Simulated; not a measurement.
H: several calculations on one system

## 1. Relaxation

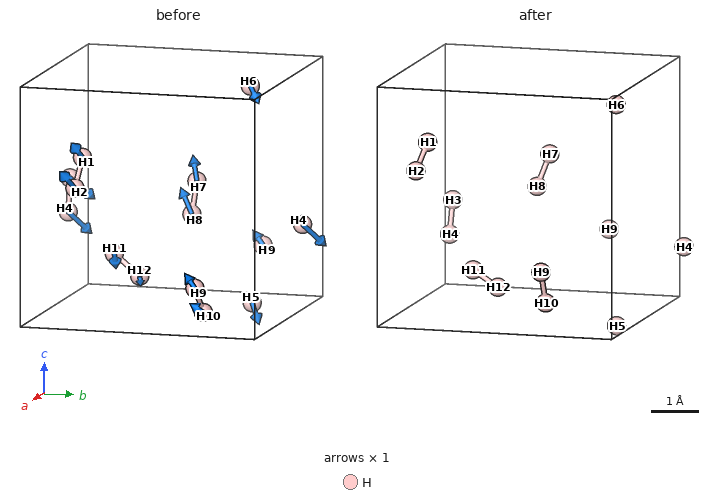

The structure of an amorphous cell of composition H before (left) and after (right) a relaxation, at one scale. The blue arrows give the displacements, at their true length.

The picture is a ball-and-stick view of the cell of the calculation, seen slightly off an axis.

The cell holds 6 H2. The run prepares the start of a later molecular dynamics calculation, from a guessed geometry.

These are results of DFT PBE-D3(BJ), scalar-relativistic, plane waves, PAW, not measurements.

The input:
```yaml
accuracy: low
crystal:
  lattice:
    - [5.241483, 0.0, 0.0]
    - [0.0, 5.241483, 0.0]
    - [0.0, 0.0, 5.241483]
  atoms:
    - { symbol: H, position: [0.6887015, 0.1748477, 0.6603099] }
    - { symbol: H, position: [0.7710785, 0.1667295, 0.5466088] }
    - { symbol: H, position: [0.3029595, 0.009903, 0.4967206] }
    - { symbol: H, position: [0.3114725, 0.0043742, 0.3564466] }
    - { symbol: H, position: [0.2832532, 0.7812138, 1.01293] }
    - { symbol: H, position: [0.3998844, 0.8073922, 0.9388242] }
    - { symbol: H, position: [0.3772497, 0.5728725, 0.5261765] }
    - { symbol: H, position: [0.3799499, 0.5523233, 0.3870713] }
    - { symbol: H, position: [0.9978542, 0.7447603, 0.199702] }
    - { symbol: H, position: [0.9172302, 0.7575848, 0.0851807] }
    - { symbol: H, position: [0.6025926, 0.2858718, 0.2493205] }
    - { symbol: H, position: [0.6105024, 0.3965787, 0.1629421] }
basis:
  ecutwfc: 420.0
kpoints:
  mp_grid: { grid: [1, 1, 1] }
hamiltonian:
  xc: pbe
  dispersion: d3bj
scf:
  occupations: { method: fermi_dirac, width: 0.05 }
  lower_state_search: "off"
relax:
  f_tol: 0.3
  max_steps: 15
  adjacent_minimum: "off"
```

Command:
```bash
dft run input.yaml --threads 1 --pin off --max-ram 3072MiB --backend cpu --events-out ev --progress --plain --runs-dir out
```

Q: What changed between the two?

A: H3 moves most: 0.85 Å along [−1 1 −1]. The lattice vectors keep their values. Among the contacts that change: H11–H12 0.737 → 0.752 Å. Over 5 geometry steps the energy falls by 0.627 eV per cell of the calculation. Largest force component: 0.47 eV/Å at the start, 0.13 eV/Å at the end. The forces were under the threshold at step 1 (counted from 0), but the run went on from there. The run took 2.5 s on 1 thread of Arm Neoverse V1, with other jobs on the host, peak memory 0.25 GiB.

Limits of the set-up: the program's low-accuracy preset was used; the periodic images lie only 5.2 Å apart, so the values are limited by the cell's size.

## 2. Dynamics

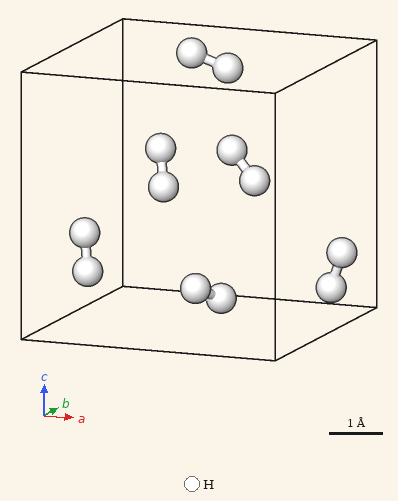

Starting frame of a dynamics run of a periodic cell with 6 H2 at 0.139 g/cm³. A ball-and-stick model of the simulation cell, seen slightly off an axis.

All numbers below come from an electronic-structure code, DFT PBE-D3(BJ), scalar-relativistic, plane waves, PAW.

The input:
```yaml
accuracy: low
crystal:
  lattice:
    - [5.241483, 0.0, 0.0]
    - [0.0, 5.241483, 0.0]
    - [0.0, 0.0, 5.241483]
  atoms:
    - { symbol: H, position: [0.76551503, 0.14683439, 0.73519534] }
    - { symbol: H, position: [0.86323652, 0.12560238, 0.63298721] }
    - { symbol: H, position: [0.20766164, 0.09188773, 0.39307234] }
    - { symbol: H, position: [0.22307458, 0.08286997, 0.25155185] }
    - { symbol: H, position: [0.33473522, 0.82743682, 0.92908335] }
    - { symbol: H, position: [0.46245914, 0.86335733, 0.8755374] }
    - { symbol: H, position: [0.32719823, 0.54055504, 0.62870282] }
    - { symbol: H, position: [0.35669423, 0.49518807, 0.49640221] }
    - { symbol: H, position: [0.97983179, 0.69280854, 0.26069794] }
    - { symbol: H, position: [0.93476476, 0.69999811, 0.12509047] }
    - { symbol: H, position: [0.56755445, 0.28347999, 0.17530324] }
    - { symbol: H, position: [0.62000302, 0.40443343, 0.11860902] }
basis:
  ecutwfc: 420.0
kpoints:
  mp_grid: { grid: [1, 1, 1] }
hamiltonian:
  xc: pbe
  dispersion: d3bj
scf:
  occupations: { method: fermi_dirac, width: 0.05 }
  lower_state_search: "off"
md:
  timestep: 0.5
  n_steps: 300
  ensemble: nvt_langevin
  temperature: 700.0
  initial_velocities: maxwell_boltzmann
  seed: 524831
  friction: 0.02
```

Launched with:
```bash
dft run input.yaml --threads 1 --pin off --max-ram 3072MiB --backend cpu --events-out ev --progress --plain --runs-dir out
```

Question: Predict how the run goes.

Answer: The mean temperature in the second half is 789 K (standard deviation 125 K). The potential energy in the second half lies on average 47.5 meV per atom above the first frame. Root-mean-square distances from the starting positions over the second half, with the common drift of all atoms taken out: H 1.55 Å. The molecules turn and drift from their places.

Along the run (each row but the first and the last is the mean over the interval that it begins):

```
time (fs)  potential energy (meV/atom)  T (K)
      0.0                          0.0    642
     25.0                         33.0    671
     50.0                         41.9    649
     75.0                         41.5    858
    100.0                         48.8    765
    125.0                         52.2    746
    150.0                         47.1    597
```

The paths of the atoms:

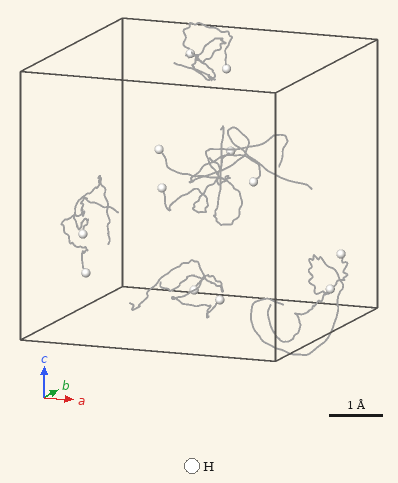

Limits of the set-up: the program's low-accuracy preset was used; the periodic images lie only 5.2 Å apart, so the values are limited by the cell's size.

## 3. Dynamics

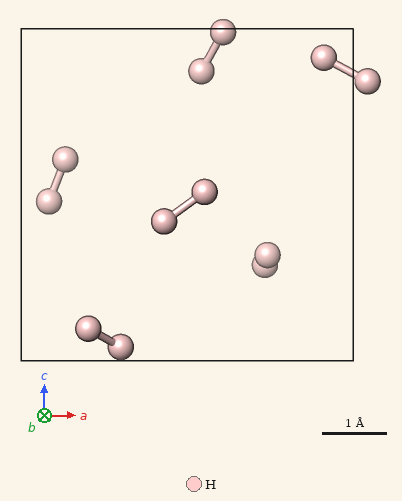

Starting frame of a dynamics run of a periodic cell with 6 H2 at 0.139 g/cm³. It starts from the last geometry of an earlier run, with fresh velocities. A ball-and-stick model of the simulation cell, seen along the b axis.

Method: DFT PBE-D3(BJ), scalar-relativistic, plane waves, PAW.

The input:
```yaml
accuracy: low
crystal:
  lattice:
    - [5.241483, 0.0, 0.0]
    - [0.0, 5.241483, 0.0]
    - [0.0, 0.0, 5.241483]
  atoms:
    - { symbol: H, position: [0.90786301, 0.29218065, 0.90904874] }
    - { symbol: H, position: [1.03956099, 0.28452517, 0.83792562] }
    - { symbol: H, position: [0.08005066, 0.6856457, 0.47632062] }
    - { symbol: H, position: [0.12909389, 0.66461318, 0.60260748] }
    - { symbol: H, position: [0.29607773, 1.13528518, 1.03793417] }
    - { symbol: H, position: [0.19852004, 1.03385356, 1.09299737] }
    - { symbol: H, position: [0.60413218, 0.47858967, 0.98614139] }
    - { symbol: H, position: [0.53907965, 0.52783639, 0.86844889] }
    - { symbol: H, position: [0.73811842, 0.63236973, 0.31473285] }
    - { symbol: H, position: [0.73030304, 0.77655419, 0.28532434] }
    - { symbol: H, position: [0.42675773, 0.03015164, 0.41596594] }
    - { symbol: H, position: [0.54861869, 0.02978047, 0.50479335] }
basis:
  ecutwfc: 420.0
kpoints:
  mp_grid: { grid: [1, 1, 1] }
hamiltonian:
  xc: pbe
  dispersion: d3bj
scf:
  occupations: { method: fermi_dirac, width: 0.05 }
  lower_state_search: "off"
md:
  timestep: 0.5
  n_steps: 400
  ensemble: nvt_langevin
  temperature: 700.0
  initial_velocities: maxwell_boltzmann
  seed: 848462
  friction: 0.02
```

Command:
```bash
dft run input.yaml --threads 1 --pin off --max-ram 3072MiB --backend cpu --events-out ev --progress --plain --runs-dir out
```

**Predict how the run goes.**

The mean temperature in the second half is 747 K (standard deviation 121 K). The potential energy in the second half lies on average 14.4 meV per atom below the first frame. Root-mean-square distances from the starting positions over the second half, with the common drift of all atoms taken out: H 1.41 Å. The molecules turn and drift from their places.

Along the run (each row but the first and the last is the mean over the interval that it begins):

```csv
time (fs),potential energy (meV/atom),T (K)
0.0,0.0,642
33.0,-12.2,473
66.0,-5.7,816
99.0,-11.0,847
132.0,-7.5,687
165.0,-24.6,710
198.0,-15.8,782
```

The paths of the atoms:

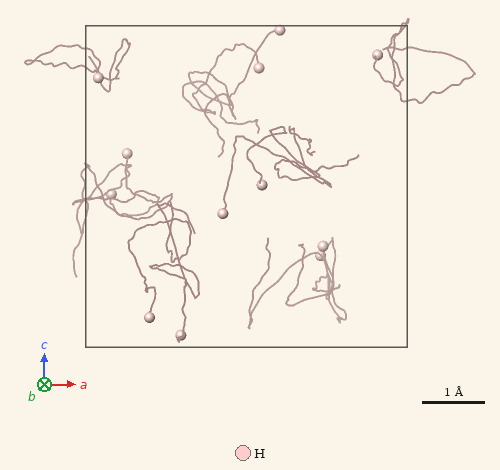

Limits of the set-up: the program's low-accuracy preset was used; the periodic images lie only 5.2 Å apart, so the values are limited by the cell's size.

The run took 2.1 min on 1 thread of Arm Neoverse V1 (shared host), peak memory 0.25 GiB.
